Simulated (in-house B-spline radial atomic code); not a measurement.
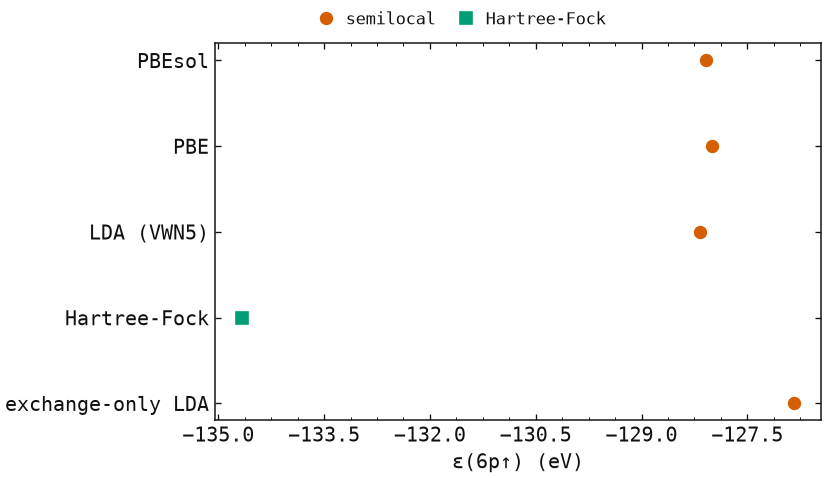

The Np⁹⁺ ion in the configuration [Xe] 4f14 5d10 5f1 6s2 6p3 (high spin). All runs are non-relativistic, spin-polarised and spherical, computed with an in-house B-spline radial code. Hartree-Fock is the average over the configuration. The plot shows the eigenvalue (eV) of the 6p up orbital by 5 methods.

How much do the methods differ, and in which order?

The deepest is Hartree-Fock (−134.7) and the shallowest exchange-only LDA (−126.8), a spread of 7.81 eV. In order (eV): Hartree-Fock (−134.7), LDA (VWN5) (−128.2), PBEsol (−128.1), PBE (−128.0), exchange-only LDA (−126.8). On the whole, exact exchange removes self-interaction and deepens occupied levels.

Cost: 5 timed runs behind this took 0.23 to 0.48 s of wall time each (median 0.24 s), on one thread (processor not recorded).
